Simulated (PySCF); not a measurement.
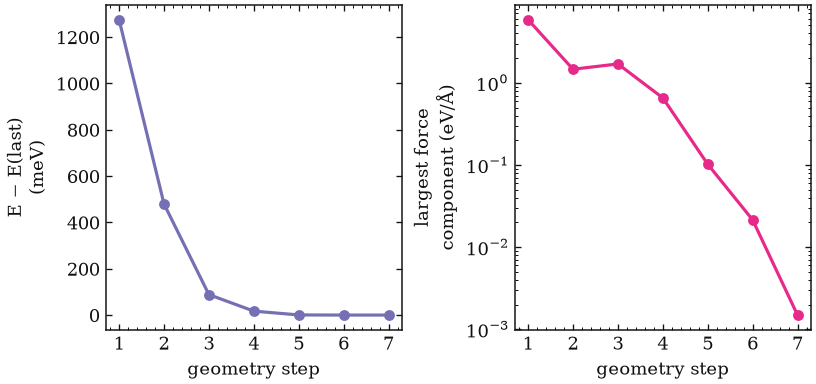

History of a geometry optimisation. The run: RuO2 molecule, by RKS-based PBE0, Ru def2-TZVP with ECP28, O def2-TZVP; non-relativistic Hamiltonian with scalar-relativistic core potentials; density fitting (PySCF). The start has point group C2v, which is kept. A held symmetry can leave a saddle point.

The optimisation met its thresholds at geometry 7, counting the start as the first. The energy fell by about 1300 meV from the first step to the last. The largest force component goes from about 5.9 eV/Å at the start to 1.5 × 10⁻³ eV/Å at the end.

Timing: the PySCF run behind this (3 atoms in its input) needed 6.8 s (wall time) on 4 threads (processor not recorded).
